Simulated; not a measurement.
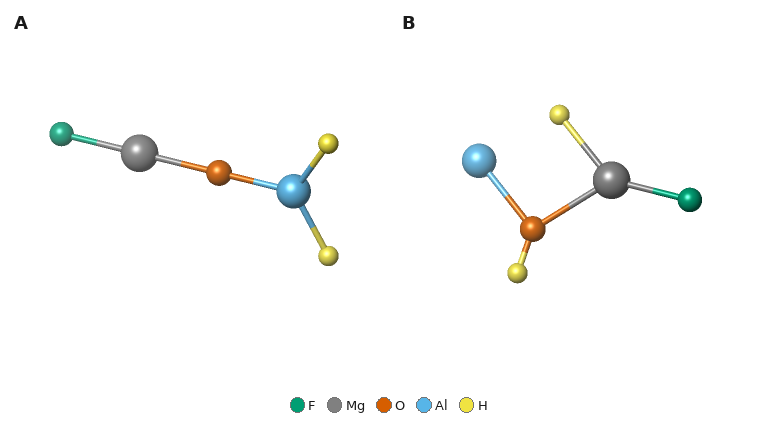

2 stationary structures of one formula. Geometries: PBE0-D4/def2-TZVP. Electronic energies: RHF-CCSD(T) (frozen core)/def2-TZVPP, without zero-point energy. No frequency run is at hand to confirm each as a minimum. Each is one conformer, not always the lowest.

Which is lowest in energy, and by how much?

Answer. A is lowest; B lies 59.7 kJ/mol above it (Cs).

Give E(B) − E(A) in kJ/mol at these levels too: RHF-CCSD(T) (frozen core)/def2-TZVPP; PBE0-D4/def2-TZVPP; B3LYP-D4/def2-TZVPP; PBE-D4/def2-TZVPP; r2SCAN-D4/def2-TZVPP; PBE0-D4/def2-TZVP; ωB97M-V/def2-TZVPP.

```
                               level  E(B) − E(A) (kJ/mol)
RHF-CCSD(T) (frozen core)/def2-TZVPP                 +59.7
                  PBE0-D4/def2-TZVPP                 +50.3
                 B3LYP-D4/def2-TZVPP                 +60.7
                   PBE-D4/def2-TZVPP                 +46.0
                r2SCAN-D4/def2-TZVPP                 +69.2
                   PBE0-D4/def2-TZVP                 +54.0
                  ωB97M-V/def2-TZVPP                 +54.7
```

Cost: 14 timed runs behind this (inputs of 6 atoms) needed 1.6 to 44 s of wall time each (median 3.3 s), on 2 threads of Arm Neoverse V2. Of these: PBE-D4/def2-TZVPP (2 runs), 1.6 s each; CCSD(T)/def2-TZVPP (2 runs), 42 to 44 s each. Each time covers all that its run computed. The hosts were shared, so the times are rough. The program was a development build.
